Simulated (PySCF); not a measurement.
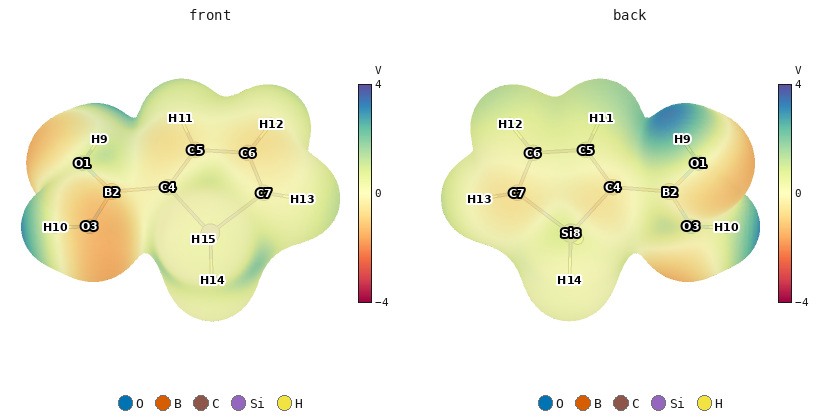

Figure 1: C₄H₇BO₂Si (SMILES OB(O)C1=CC=C[SiH2]1). The molecular electrostatic potential painted on the density surface at 0.004 e/bohr³, seen from the front and from behind; red is negative and blue positive.

Geometry: GFN2-xTB.

Theory: PBE0/pcSseg-1, SCF density, gas phase, non-relativistic in PySCF.

```xyz
15

O     2.6034    0.9344    0.8599
B     1.8587    0.0118    0.1792
O     2.5160   -1.0183   -0.4051
C     0.3082    0.0503    0.0398
C    -0.4930    1.0945    0.3293
C    -1.9205    0.9190    0.1188
C    -2.2991   -0.2761   -0.3521
Si   -0.7734   -1.3699   -0.5889
H     2.1097    1.6447    1.2646
H     3.4653   -0.9885   -0.2794
H    -0.1327    2.0496    0.6961
H    -2.5978    1.7325    0.3427
H    -3.3320   -0.5165   -0.5405
H    -0.7777   -2.5333    0.3013
H    -0.5394   -1.7263   -1.9879
```

Q: Which sites attract a positive test charge, and which a negative one?

A: A positive charge is drawn to the negative regions and a negative charge to the positive ones. The most negative region (about −1.6 V, or −37 kcal/mol for a unit charge) lies over O3, the most positive (about +3.2 V, or +74 kcal/mol for a unit charge) over H9. O3 is a likely acceptor of a hydrogen bond.

The PBE0/pcSseg-1 NMR shielding run behind this (15 atoms in its input) took 1.8 min (wall time) on one thread of Intel Xeon at 2.5 GHz, with a peak memory of 0.8 GiB. The host was shared, so the time is rough.
